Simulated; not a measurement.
## Run report: ZrHSe$_{2}$, geometry relaxation (part 1 of 2)

System: ZrHSe$_{2}$ (slab, 4 atoms in the cell).
Method: DFT PBE+D3(BJ), scalar-relativistic, plane waves, PAW, PAW set soft_1, spin-polarised.

The input holds or restrains some coordinates. Forces given for the steps count only the free coordinates.

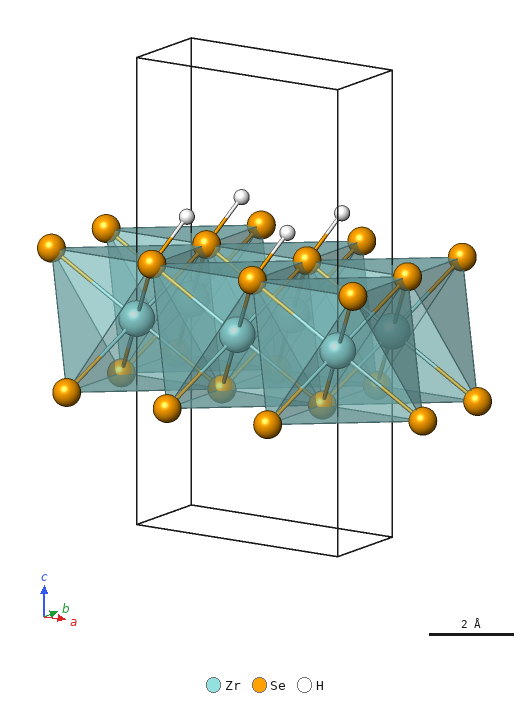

The structure as given in the input (polyhedral view of the 2 × 1 repeat of the cell, with the vacuum cut short, seen slightly off an axis; polyhedra are completed across the faces of the cell). An atom can appear more than once, as a periodic image.

## Key numbers

- outcome: converged under the restraints of the input
- electrons treated: 45
- free energy: −15141.2161 eV
- work function, top face: 3.28 eV
- work function, bottom face: 4.98 eV
- Fermi energy: 0.611 eV
- gap on the k-point mesh: none (metallic)
- net moment of the cell: 0.40 μB
- integrated absolute moment: 0.42 μB
- final volume: 228.15 Å³
- work function (upper face): 3.28 eV
- largest force (length of the vector) at the end, held atoms and coordinates included: 1.623 eV/Å
- hardware: 1 thread of Arm Neoverse V1, 24 GiB of memory available, shared host
- wall time: 2.9 min
- peak memory: 0.59 GiB

## Input
```yaml
crystal:
  lattice:
    - [3.7546337894, 0.0, 0.0]
    - [-1.8773168947, 3.2516082435, 0.0]
    - [0.0, 0.0, 18.6876059009]
  atoms:
    - { symbol: Zr, position: [0.0, 0.0, 0.2993322409] }
    - { symbol: Se, position: [0.3333333333, 0.6666666667, 0.3846188719] }
    - { symbol: Se, position: [0.6666666667, 0.3333333333, 0.2140456098] }
    - { symbol: H, position: [0.5, 1.0, 0.4407782993], spin: 1.0 }
basis:
  ecutwfc: 420
kpoints:
  mp_grid: { grid: [9, 9, 1] }
hamiltonian:
  xc: pbe
  pseudopotentials: { kind: paw, paw: { folder: soft_1 } }
  dispersion: d3bj
scf:
  occupations: { method: gaussian, width: 0.05 }
output:
  forces: true
  eigenvalues: true
  populations: true
magnetization:
  spin_polarized: true
relax:
  adjacent_minimum: "off"
  f_tol: 0.025
  max_steps: 16
  constraints: [{ sites: [0, 1, 2] }, { sites: [3], fix: xy }]
efield:
  axis: 3
  dipole_correction: true
  ramp_width: 0.04
```

Run as:
```bash
dft run input.yaml --threads 1 --pin off --max-ram 3072MiB --backend cpu --events-out ev --progress --plain --runs-dir out
```

## Log
```
Engine: dft, aarch64-unknown-linux-gnu
Pseudopotentials: kind: paw
Pseudopotential: Zr, paw, valence charge 12, recommended cutoff 420 eV (normal), [file]
Pseudopotential: Se, paw, valence charge 16, recommended cutoff 420 eV (normal), [file]
Pseudopotential: H, paw, valence charge 1, recommended cutoff 420 eV (normal), [file]
Functional definition: PBE
  parameter kappa = 0.804
  parameter beta = 0.06672455060314922
  exchange = pbe_x(kappa = kappa, mu = beta*pi^2/3)
  correlation = pbe_c(beta = beta)
Crystal: 4 atoms, lattice volume = 228.149 Å³
Basis set: ecut = 420 eV, 4515 PW (Γ), exchange–correlation on 54×54×250 points (8 copies of the dense FFT grid, shifted against one another)
Bands: 28, of which v1, the nominal top of the filled ones, is band 23 counted from 1 (22 counted from 0)
Symmetry: 2 space group operations
k-points: 25 of 81 (time reversal used)
Non-local potential: Zr, projectors of the file, l = 0: 3, l = 1: 2, l = 2: 2, l = 3: 1
Non-local potential: Se, projectors of the file, l = 0: 2, l = 1: 2, l = 2: 3, l = 3: 1
Non-local potential: H, projectors of the file, l = 0: 2, l = 1: 1
PAW form: soft (Blöchl's): semilocal exchange-correlation on the pseudo side does not see the compensation charge
PAW one-centre angular grid: Zr, 590 points (default); XC on 64 Gauss nodes
PAW one-centre angular grid: Se, 590 points (default); XC on 64 Gauss nodes
PAW one-centre angular grid: H, 110 points (default); XC on 64 Gauss nodes
Initial density: superposition of atomic densities (neutral atoms: chi_scale 0, normalization atom)
Starting moments: Σ|m| = 1 μB on 1 of 4 sites
Initial wavefunctions: pseudopotential atomic-orbital guess
Functional: x = pbe(κ = 0.804, μ = 0.2195149727645171), c = pbe(β = 0.06672455060314922)
SCF iter   1: F=—  HF=-15141.205705 eV  |F-HF|=—  |Δ(HF+E_count)|=         —  Δρ=1.43e-2 (↑1.40e-2 ↓1.43e-2)  dr2=2.76e0  dr2_m=2.11e-1  M=0.273 μB ∫|m|=0.461 μB  β_m=0.30  ethr=3.10e-3  p=-0.000 e·Å  D=-1.58e-5 V/Å  ΔV_dip=0.00 eV  dr2_dipole=4.92e-1  V_vac-E_F(+/−)=5.69/5.69 eV  ⟨swp⟩=8.7  Hψ=6817  notcnv=0
efield: sawtooth ramp at fractional position 0.8074 (placed from the atoms, in the widest stretch of the axis that holds none; the zero of the levels goes with the place), width 0.0400; the density the first Hamiltonian is built on has a dipole p = -0.000 e·Å; the dipole correction subtracts the counter field D = -1.58e-5 V/Å, which shifts the + side's vacuum level by +0.00 eV against the − side's; the planar-averaged density in the ramp window peaks in size at 7.5e-6 e/Å³
preconditioner: auto → Resta (q_TF=auto, 2.082 Å⁻¹)  ε∞=2.3  [insulator: Δε(μ)=0.048 eV  Ē_g=8.795 eV  σ=0.050 eV  W_gap=0.51  n_scr=42 (ndim 8)  ℏωp=10.1 eV  f_vac=0.622  D(μ)=2.86/eV (n_scr^D=8)  ε∞_Penn≈2.3  vacuum switching on, ρ_ref=5.6e-3 e/Å³]
spin=Collinear: Resta preconditioning applied to the charge; magnetization (m = ρ↑ − ρ↓) channel mixes plain (no charge-response kernel on spin).
SCF iter   2: F=—  HF=-15141.056552 eV  |F-HF|=—  |Δ(HF+E_count)|=   1.49e-1  Δρ=1.25e-2 (↑7.19e-3 ↓1.25e-2)  dr2=8.49e-1  dr2_m=9.91e-2  M=0.500 μB ∫|m|=0.587 μB  β_m=0.30  ethr=3.10e-3  p=0.150 e·Å  D=1.19e-1 V/Å  ΔV_dip=-2.22 eV  dr2_dipole=1.06e-1  V_vac-E_F(+/−)=4.08/6.30 eV  ⟨swp⟩=3.0  Hψ=2381  notcnv=0  defer=63  κ⁻¹=1.0e0(r=1)
preconditioner: auto → LDOS  [metal: Δε(μ)=0.010 eV  Ē_g=8.580 eV  σ=0.050 eV  W_gap=0.11  n_scr=42 (ndim 8)  ℏωp=10.1 eV  f_vac=0.623  D(μ)=2.74/eV (n_scr^D=8)]
spin=Collinear: LDOS preconditioning applied to the charge; magnetization (m = ρ↑ − ρ↓) channel mixes plain (no charge-response kernel on spin).
SCF iter   3: F=—  HF=-15141.094452 eV  |F-HF|=—  |Δ(HF+E_count)|=   3.79e-2  Δρ=9.75e-3 (↑5.95e-3 ↓9.75e-3)  dr2=3.11e-1  dr2_m=7.23e-2  M=0.414 μB ∫|m|=0.498 μB  β_m=0.30  ethr=1.89e-3  p=0.102 e·Å  D=8.09e-2 V/Å  ΔV_dip=-1.51 eV  dr2_dipole=1.64e-5  V_vac-E_F(+/−)=4.22/5.73 eV  ⟨swp⟩=2.1  Hψ=2016  notcnv=0  defer=58  κ⁻¹=2.4e-2(r=2)
SCF iter   4: F=—  HF=-15141.101983 eV  |F-HF|=—  |Δ(HF+E_count)|=   7.53e-3  Δρ=6.32e-3 (↑3.62e-3 ↓6.32e-3)  dr2=4.86e-2  dr2_m=4.43e-2  M=0.414 μB ∫|m|=0.482 μB  β_m=0.30  ethr=6.91e-4  p=0.105 e·Å  D=8.35e-2 V/Å  ΔV_dip=-1.56 eV  dr2_dipole=9.34e-4  V_vac-E_F(+/−)=3.64/5.20 eV  ⟨swp⟩=3.0  Hψ=2044  notcnv=0  defer=58  κ⁻¹=1.4e-3(r=3)
SCF iter   5: F=—  HF=-15141.140381 eV  |F-HF|=—  |Δ(HF+E_count)|=   3.84e-2  Δρ=4.37e-3 (↑3.32e-3 ↓4.37e-3)  dr2=1.11e-2  dr2_m=2.98e-2  M=0.402 μB ∫|m|=0.461 μB  β_m=0.30  ethr=1.08e-4  p=0.100 e·Å  D=7.91e-2 V/Å  ΔV_dip=-1.48 eV  dr2_dipole=2.76e-3  V_vac-E_F(+/−)=3.50/4.98 eV  ⟨swp⟩=2.3  Hψ=2031  notcnv=0  defer=58  κ⁻¹=4.5e-4(r=4)
SCF iter   6: F=—  HF=-15141.165173 eV  |F-HF|=—  |Δ(HF+E_count)|=   2.48e-2  Δρ=3.36e-3 (↑2.70e-3 ↓3.36e-3)  dr2=2.56e-3  dr2_m=1.87e-2  M=0.403 μB ∫|m|=0.453 μB  β_m=0.30  ethr=2.47e-5  p=0.109 e·Å  D=8.65e-2 V/Å  ΔV_dip=-1.62 eV  dr2_dipole=2.48e-4  V_vac-E_F(+/−)=3.34/4.96 eV  ⟨swp⟩=2.2  Hψ=2287  notcnv=0  defer=56  κ⁻¹=5.8e-5(r=5)
SCF iter   7: F=—  HF=-15141.181203 eV  |F-HF|=—  |Δ(HF+E_count)|=   1.60e-2  Δρ=2.56e-3 (↑2.24e-3 ↓2.56e-3)  dr2=5.02e-4  dr2_m=1.20e-2  M=0.402 μB ∫|m|=0.444 μB  β_m=0.30  ethr=5.68e-6  p=0.115 e·Å  D=9.11e-2 V/Å  ΔV_dip=-1.70 eV  dr2_dipole=7.76e-5  V_vac-E_F(+/−)=3.27/4.97 eV  ⟨swp⟩=2.1  Hψ=1924  notcnv=0  defer=54  κ⁻¹=5.1e-6(r=6)
SCF iter   8: F=—  HF=-15141.190481 eV  |F-HF|=—  |Δ(HF+E_count)|=   9.28e-3  Δρ=1.98e-3 (↑1.86e-3 ↓1.98e-3)  dr2=2.31e-4  dr2_m=7.69e-3  M=0.400 μB ∫|m|=0.438 μB  β_m=0.30  ethr=1.12e-6  p=0.117 e·Å  D=9.30e-2 V/Å  ΔV_dip=-1.74 eV  dr2_dipole=6.08e-5  V_vac-E_F(+/−)=3.22/4.96 eV  ⟨swp⟩=3.0  Hψ=1910  notcnv=0  defer=53  κ⁻¹=1.5e-6(r=7)
SCF iter   9: F=—  HF=-15141.196326 eV  |F-HF|=—  |Δ(HF+E_count)|=   5.84e-3  Δρ=1.55e-3 (↑1.52e-3 ↓1.55e-3)  dr2=4.56e-5  dr2_m=4.93e-3  M=0.399 μB ∫|m|=0.432 μB  β_m=1.20  ethr=5.13e-7  p=0.120 e·Å  D=9.51e-2 V/Å  ΔV_dip=-1.78 eV  dr2_dipole=6.10e-6  V_vac-E_F(+/−)=3.19/4.97 eV  ⟨swp⟩=3.0  Hψ=1923  notcnv=0  defer=53
Mixer restart at iter 9: flushing history
spin-set hold released at iteration 9 (site moments contracting): the magnetisation degrees of freedom join the quasi-Newton model from the next iteration; the mixer history was flushed
SCF iter  10: F=—  HF=-15141.205642 eV  |F-HF|=—  |Δ(HF+E_count)|=   9.32e-3  Δρ=4.58e-4 (↑4.58e-4 ↓3.61e-4)  dr2=7.36e-4  dr2_m=3.02e-4  M=0.392 μB ∫|m|=0.412 μB  β_m=0.34  ethr=3.47e-8  p=0.120 e·Å  D=9.52e-2 V/Å  ΔV_dip=-1.78 eV  dr2_dipole=1.85e-4  V_vac-E_F(+/−)=3.18/4.96 eV  ⟨swp⟩=16.5  Hψ=9235  notcnv=0
density mixer auto → msr1: a metal under ldos (density of states about μ 0.99 of a free-electron gas's, 42 screened modes)
SCF iter  11: F=—  HF=-15141.206250 eV  |F-HF|=—  |Δ(HF+E_count)|=   6.08e-4  Δρ=3.76e-4 (↑3.76e-4 ↓2.80e-4)  dr2=5.76e-4  dr2_m=1.96e-4  M=0.390 μB ∫|m|=0.409 μB  β_m=0.67  ethr=1.01e-7  p=0.120 e·Å  D=9.56e-2 V/Å  ΔV_dip=-1.79 eV  dr2_dipole=1.53e-4  V_vac-E_F(+/−)=3.17/4.96 eV  ⟨swp⟩=2.0  Hψ=2090  notcnv=0
SCF iter  12: F=—  HF=-15141.206956 eV  |F-HF|=—  |Δ(HF+E_count)|=   7.07e-4  Δρ=1.01e-4 (↑1.01e-4 ↓6.32e-5)  dr2=2.22e-4  dr2_m=4.90e-6  M=0.383 μB ∫|m|=0.398 μB  β_m=0.84  ethr=1.01e-7  p=0.122 e·Å  D=9.70e-2 V/Å  ΔV_dip=-1.81 eV  dr2_dipole=5.97e-5  V_vac-E_F(+/−)=3.15/4.96 eV  ⟨swp⟩=3.0  Hψ=2797  notcnv=0
SCF iter  13: F=—  HF=-15141.206947 eV  |F-HF|=—  |Δ(HF+E_count)|=   9.17e-6  Δρ=4.65e-5 (↑4.65e-5 ↓3.81e-5)  dr2=2.35e-5  dr2_m=1.35e-6  M=0.378 μB ∫|m|=0.392 μB  β_m=0.81  ethr=1.01e-7  p=0.124 e·Å  D=9.82e-2 V/Å  ΔV_dip=-1.83 eV  dr2_dipole=1.41e-6  V_vac-E_F(+/−)=3.13/4.97 eV  ⟨swp⟩=2.1  Hψ=2366  notcnv=0  defer=4
SCF iter  14: F=—  HF=-15141.206949 eV  |F-HF|=—  |Δ(HF+E_count)|=   2.00e-6  Δρ=2.05e-5 (↑2.05e-5 ↓1.80e-5)  dr2=2.02e-6  dr2_m=3.91e-7  M=0.378 μB ∫|m|=0.392 μB  β_m=0.81  ethr=3.47e-8  p=0.124 e·Å  D=9.83e-2 V/Å  ΔV_dip=-1.84 eV  dr2_dipole=1.84e-7  V_vac-E_F(+/−)=3.13/4.97 eV  ⟨swp⟩=10.0  Hψ=6504  notcnv=0
SCF iter  15: F=—  HF=-15141.206952 eV  |F-HF|=—  |Δ(HF+E_count)|=   2.85e-6  Δρ=8.80e-6 (↑8.80e-6 ↓8.41e-6)  dr2=3.32e-7  dr2_m=9.81e-8  M=0.379 μB ∫|m|=0.393 μB  β_m=0.88  ethr=4.48e-9  p=0.124 e·Å  D=9.83e-2 V/Å  ΔV_dip=-1.84 eV  dr2_dipole=3.42e-9  V_vac-E_F(+/−)=3.13/4.97 eV  ⟨swp⟩=7.2  Hψ=5229  notcnv=0
SCF iter  16: F=—  HF=-15141.206953 eV  |F-HF|=—  |Δ(HF+E_count)|=   7.74e-7  Δρ=3.57e-6 (↑3.04e-6 ↓3.57e-6)  dr2=4.99e-8  dr2_m=1.62e-8  M=0.379 μB ∫|m|=0.393 μB  β_m=0.87  ethr=7.38e-10  p=0.124 e·Å  D=9.83e-2 V/Å  ΔV_dip=-1.84 eV  dr2_dipole=3.87e-10  V_vac-E_F(+/−)=3.13/4.97 eV  ⟨swp⟩=5.5  Hψ=4874  notcnv=0
SCF iter  17: F=-15141.206953 eV  HF=-15141.206953 eV  |F-HF|=1.42e-8  |Δ(HF+E_count)|=   8.72e-8  Δρ=1.82e-6 (↑1.63e-6 ↓1.82e-6)  dr2=4.87e-9  dr2_m=5.51e-9  M=0.379 μB ∫|m|=0.394 μB  ethr=1.11e-10  p=0.124 e·Å  D=9.83e-2 V/Å  ΔV_dip=-1.84 eV  dr2_dipole=3.93e-10  V_vac-E_F(+/−)=3.13/4.97 eV  ⟨swp⟩=4.4  Hψ=3399  notcnv=0
SCF 1 converged in 17 iterations: F = -15141.206953 eV  dr2 = 4.87e-9
  greatest PAW one-centre occupation: 1.000 electrons in one spin orbital (limit 2), on the Se atom at site 1 (counted from 0), in its partial waves of l = 2
relax step   1: F+E_penalty+E_count = -15141.20695279 eV  Δ(F+E_penalty+E_count) = +0.000e0 eV  max|allowed force component| = 3.357e-1 eV/Å  Δτ_max = 0.0000 Å  (17 SCF iters, dr2 threshold 1.56e-5 eV, accepted)
Initial density: handed on by an earlier stage of this run
Starting moments: Σ|m| = 1 μB on 1 of 4 sites; this step starts from the density that it was given
Initial wavefunctions: those handed on with the density
iter 1 solved again at ethr=6.83e-6 eV; its pass at ethr=3.10e-3 eV (dr2=3.07e-3 eV) is discarded
SCF iter   1: F=—  HF=-15141.211259 eV  |F-HF|=—  |Δ(HF+E_count)|=         —  Δρ=1.09e-3 (↑6.70e-4 ↓1.09e-3)  dr2=3.08e-3  dr2_m=1.23e-3  M=0.399 μB ∫|m|=0.417 μB  β_m=1.20  ethr=6.83e-6  p=0.124 e·Å  D=9.83e-2 V/Å  ΔV_dip=-1.84 eV  dr2_dipole=7.51e-4  V_vac-E_F(+/−)=3.16/5.00 eV  ⟨swp⟩=2.0  Hψ=4378  notcnv=0  defer=48
efield: sawtooth ramp at fractional position 0.8074 (handed on by an earlier solve), width 0.0400; the density the first Hamiltonian is built on has a dipole p = 0.124 e·Å; the dipole correction subtracts the counter field D = 9.83e-2 V/Å, which shifts the + side's vacuum level by -1.84 eV against the − side's; the planar-averaged density in the ramp window peaks in size at 6.6e-6 e/Å³
preconditioner: auto → LDOS  [metal: Δε(μ)=0.015 eV  Ē_g=8.352 eV  σ=0.050 eV  W_gap=0.17  n_scr=42 (ndim 8)  ℏωp=10.1 eV  f_vac=0.637  D(μ)=2.41/eV (n_scr^D=8)]
spin=Collinear: LDOS preconditioning applied to the charge; magnetization (m = ρ↑ − ρ↓) channel mixes plain (no charge-response kernel on spin).
SCF iter   2: F=—  HF=-15141.214360 eV  |F-HF|=—  |Δ(HF+E_count)|=   3.10e-3  Δρ=3.65e-4 (↑3.65e-4 ↓3.62e-4)  dr2=2.36e-3  dr2_m=8.48e-6  M=0.400 μB ∫|m|=0.418 μB  β_m=0.32  ethr=6.83e-6  p=0.123 e·Å  D=9.76e-2 V/Å  ΔV_dip=-1.82 eV  dr2_dipole=6.13e-4  V_vac-E_F(+/−)=3.17/4.99 eV  ⟨swp⟩=2.0  Hψ=1892  notcnv=0  defer=48
density mixer auto → msr1: a metal under ldos (density of states about μ 1.00 of a free-electron gas's, 42 screened modes)
SCF iter   3: F=—  HF=-15141.214223 eV  |F-HF|=—  |Δ(HF+E_count)|=   1.38e-4  Δρ=3.00e-4 (↑3.00e-4 ↓2.54e-4)  dr2=1.56e-3  dr2_m=3.05e-5  M=0.400 μB ∫|m|=0.417 μB  β_m=0.66  ethr=5.24e-6  p=0.122 e·Å  D=9.70e-2 V/Å  ΔV_dip=-1.81 eV  dr2_dipole=4.10e-4  V_vac-E_F(+/−)=3.18/4.99 eV  ⟨swp⟩=1.2  Hψ=1367  notcnv=0  defer=48
SCF iter   4: F=—  HF=-15141.214117 eV  |F-HF|=—  |Δ(HF+E_count)|=   1.06e-4  Δρ=8.87e-5 (↑6.92e-5 ↓8.87e-5)  dr2=1.26e-4  dr2_m=2.37e-6  M=0.398 μB ∫|m|=0.415 μB  β_m=0.75  ethr=3.48e-6  p=0.120 e·Å  D=9.51e-2 V/Å  ΔV_dip=-1.78 eV  dr2_dipole=2.62e-5  V_vac-E_F(+/−)=3.20/4.98 eV  ⟨swp⟩=2.0  Hψ=1532  notcnv=0  defer=48
SCF iter   5: F=—  HF=-15141.214125 eV  |F-HF|=—  |Δ(HF+E_count)|=   8.03e-6  Δρ=3.31e-5 (↑2.78e-5 ↓3.31e-5)  dr2=9.66e-6  dr2_m=7.72e-7  M=0.397 μB ∫|m|=0.414 μB  β_m=0.75  ethr=2.79e-7  p=0.119 e·Å  D=9.45e-2 V/Å  ΔV_dip=-1.77 eV  dr2_dipole=4.71e-7  V_vac-E_F(+/−)=3.21/4.97 eV  ⟨swp⟩=2.0  Hψ=1588  notcnv=0  defer=48
iter 6 did not close the SCF: its close was put off for a magnetic moment that had not settled (scf_convergence_deferred on its scf_iter line)
SCF iter   6: F=-15141.214131 eV  HF=-15141.214130 eV  |F-HF|=8.59e-7  |Δ(HF+E_count)|=   4.83e-6  Δρ=1.18e-5 (↑1.18e-5 ↓1.15e-5)  dr2=5.02e-7  dr2_m=2.00e-7  M=0.397 μB ∫|m|=0.413 μB  β_m=0.87  ethr=1.57e-8  p=0.119 e·Å  D=9.44e-2 V/Å  ΔV_dip=-1.76 eV  dr2_dipole=2.74e-8  V_vac-E_F(+/−)=3.21/4.98 eV  ⟨swp⟩=10.8  Hψ=6129  notcnv=0
iter 7 did not close the SCF: its close was put off for a magnetic moment that had not settled (scf_convergence_deferred on its scf_iter line)
SCF iter   7: F=-15141.214131 eV  HF=-15141.214131 eV  |F-HF|=1.83e-8  |Δ(HF+E_count)|=   1.28e-6  Δρ=4.69e-6 (↑4.69e-6 ↓4.55e-6)  dr2=1.04e-7  dr2_m=3.15e-8  M=0.396 μB ∫|m|=0.413 μB  β_m=0.87  ethr=1.12e-9  p=0.119 e·Å  D=9.44e-2 V/Å  ΔV_dip=-1.76 eV  dr2_dipole=1.69e-8  V_vac-E_F(+/−)=3.21/4.98 eV  ⟨swp⟩=4.4  Hψ=5158  notcnv=0
iter 8 did not close the SCF: its close was put off for a magnetic moment that had not settled (scf_convergence_deferred on its scf_iter line)
SCF iter   8: F=-15141.214131 eV  HF=-15141.214131 eV  |F-HF|=9.10e-9  |Δ(HF+E_count)|=   1.24e-7  Δρ=1.87e-6 (↑1.87e-6 ↓1.76e-6)  dr2=2.54e-8  dr2_m=4.56e-9  M=0.396 μB ∫|m|=0.413 μB  β_m=0.81  ethr=2.32e-10  p=0.119 e·Å  D=9.44e-2 V/Å  ΔV_dip=-1.77 eV  dr2_dipole=2.33e-9  V_vac-E_F(+/−)=3.21/4.98 eV  ⟨swp⟩=2.5  Hψ=4544  notcnv=0
SCF iter   9: F=-15141.214131 eV  HF=-15141.214131 eV  |F-HF|=6.29e-9  |Δ(HF+E_count)|=   8.59e-9  Δρ=5.95e-7 (↑5.95e-7 ↓5.80e-7)  dr2=1.43e-9  dr2_m=4.70e-10  M=0.396 μB ∫|m|=0.413 μB  ethr=5.64e-11  p=0.119 e·Å  D=9.45e-2 V/Å  ΔV_dip=-1.77 eV  dr2_dipole=1.18e-10  V_vac-E_F(+/−)=3.21/4.98 eV  ⟨swp⟩=1.6  Hψ=4289  notcnv=0
SCF 2 converged in 9 iterations: F = -15141.214131 eV  dr2 = 1.43e-9
relax step   2: F+E_penalty+E_count = -15141.21413120 eV  Δ(F+E_penalty+E_count) = -7.178e-3 eV  max|allowed force component| = 1.526e-1 eV/Å  Δτ_max = 0.0295 Å  (9 SCF iters, dr2 threshold 7.04e-6 eV, accepted)
```
